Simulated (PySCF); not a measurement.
**NMR shielding calculation of C$_{5}$H$_{9}$NSSi**

- system: C$_{5}$H$_{9}$NSSi, SMILES CN[SiH2]c1cccs1
- method: GIAO PBE0/pcSseg-1 NMR shielding, non-relativistic, gas phase (PySCF 2.14.0)

The geometry comes from this level: GFN2-xTB, NEB image 8 of 0 to 8. It belongs to a series of runs on one base structure; here: NEB image 8 of 0 to 8. Figures and captions count atoms from 1; the log counts them from 0 in places.

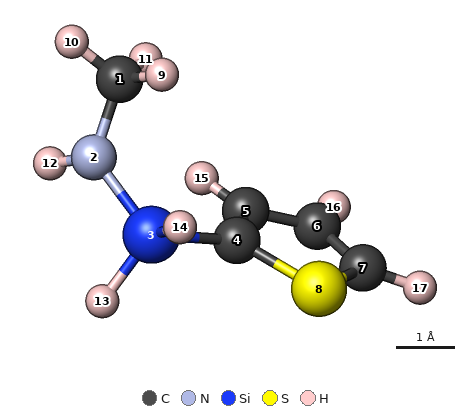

Fig. 1: The structure as given in the input (ball-and-stick view, seen at a tilt; atoms are numbered from 1 in the order of the input).

### The input
```
{"job": {"kind": "nmr", "xc": "PBE0", "basis": "pcSseg-1", "pop": false}, "charge": 0, "multiplicity": 1}
C     -2.170200     0.101700     1.508000
N     -2.176900     0.469400     0.112300
Si    -1.245200    -0.329400    -1.089500
C      0.610900    -0.286100    -0.763700
C      1.330800     0.618700    -0.038200
C      2.717900     0.361200    -0.006300
C      3.050200    -0.748300    -0.714100
S      1.673900    -1.489600    -1.427400
H     -2.051100    -0.976500     1.586400
H     -3.116600     0.382300     1.974400
H     -1.354400     0.575200     2.066600
H     -2.393200     1.444800    -0.017400
H     -1.547100     0.380000    -2.333700
H     -1.660300    -1.734700    -1.090000
H      0.874600     1.454000     0.464800
H      3.430800     0.973700     0.517600
H      4.018800    -1.184200    -0.860500
```

The first line tells a small driver script what to run in PySCF; the rest is the geometry in Å.

Hardware: 1 CPU thread, shared host.

Command:
```bash
OMP_NUM_THREADS=1 python <driver script> task.json out
```

### The program's output
```
coarse grid: 15320 points
cycle   1  E = -937.6715447912  dE =  1.180e+00  |g| = 4.691e-01  |ddm| = 3.976e+00
cycle   2  E = -937.6237409162  dE =  4.780e-02  |g| = 6.425e-01  |ddm| = 1.094e+00
cycle   3  E = -937.7234172478  dE = -9.968e-02  |g| = 8.889e-02  |ddm| = 7.406e-01
cycle   4  E = -937.7252737665  dE = -1.857e-03  |g| = 4.173e-02  |ddm| = 1.548e-01
cycle   5  E = -937.7257168798  dE = -4.431e-04  |g| = 1.101e-02  |ddm| = 4.853e-02
cycle   6  E = -937.7257431409  dE = -2.626e-05  |g| = 3.378e-03  |ddm| = 1.148e-02
cycle   7  E = -937.7257455715  dE = -2.431e-06  |g| = 7.785e-04  |ddm| = 3.566e-03
final grid: 139056 points
cycle   8  E = -937.7720906981  dE = -2.711e-05  |g| = 9.903e-03  |ddm| = 3.280e-02
cycle   9  E = -937.7720581588  dE =  3.254e-05  |g| = 1.470e-02  |ddm| = 2.512e-02
cycle  10  E = -937.7721150743  dE = -5.692e-05  |g| = 1.662e-03  |ddm| = 1.732e-02
cycle  11  E = -937.7721158396  dE = -7.653e-07  |g| = 3.740e-04  |ddm| = 2.104e-03
cycle  12  E = -937.7721158722  dE = -3.254e-08  |g| = 1.164e-04  |ddm| = 4.208e-04
cycle  13  E = -937.7721158750  dE = -2.889e-09  |g| = 4.423e-05  |ddm| = 1.318e-04
cycle  14  E = -937.7721158754  dE = -4.097e-10  |g| = 2.125e-05  |ddm| = 5.624e-05
```

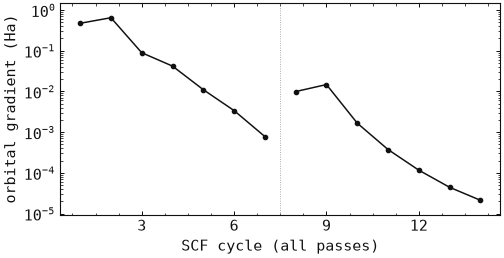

Fig. 2: Convergence of the self-consistent field: orbital gradient against the SCF cycle. The dotted line marks the change from a coarse to the final integration grid. The first 7 cycles use a coarse grid, the final grid takes over at cycle 8, and the field converges after 14 cycles in all.

```
converged SCF energy = -937.7721158754

GIAO shielding tensors (ppm)
atom      isotropic    diamagn.    paramagn.     s11        s22        s33       span
  0 C      153.750     244.044     -90.294    131.608    144.733    184.909     53.301
  1 N      253.503     323.481     -69.978    225.578    254.828    280.104     54.527
  2 Si     394.210     880.904    -486.694    344.717    388.175    449.737    105.020
  3 C       42.067     264.023    -221.956    -31.682     13.246    144.637    176.320
  4 C       48.209     251.177    -202.968    -41.761     36.096    150.291    192.052
  5 C       55.558     254.351    -198.793    -27.766     43.298    151.142    178.908
  6 C       45.678     263.956    -218.277    -46.752     39.219    144.569    191.321
  7 S      248.838    1057.652    -808.815     94.097    259.615    392.801    298.705
  8 H       29.184      29.686      -0.502     25.630     27.452     34.469      8.839
  9 H       28.695      26.960       1.735     23.525     26.327     36.234     12.709
 10 H       28.588      31.085      -2.497     22.639     28.131     34.993     12.354
 11 H       31.272      32.973      -1.701     22.755     29.058     42.004     19.250
 12 H       26.445      29.268      -2.823     22.339     25.624     31.372      9.033
 13 H       26.488      29.487      -2.999     20.959     27.051     31.455     10.497
 14 H       24.309      34.011      -9.702     20.750     24.156     28.021      7.271
 15 H       24.395      30.825      -6.430     21.209     24.855     27.121      5.912
 16 H       24.167      30.567      -6.400     21.380     23.821     27.300      5.920
```

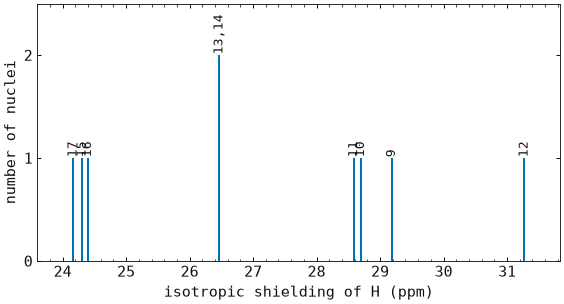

Fig. 3: Isotropic shieldings of the hydrogen nuclei in this fixed geometry, labelled by atom number; shielding grows to the right, so chemical shift grows to the left. The least shielded is H17 (24.2 ppm), the most shielded H12 (31.3 ppm).

### Key numbers

```csv
quantity,value
outcome,converged
total energy,−937.772116 hartree
HOMO,−6.74 eV
LUMO,−0.65 eV
dipole moment,1.74 D
"isotropic shielding, C",42.1 to 153.8 ppm
"isotropic shielding, N",253.5 ppm
"isotropic shielding, Si",394.2 ppm
"isotropic shielding, S",248.8 ppm
"isotropic shielding, H",24.2 to 31.3 ppm
wall time,76 s
peak memory,0.89 GiB
```

Hardware used: one thread of Intel Xeon at 2.5 GHz. The machine was shared with other jobs.
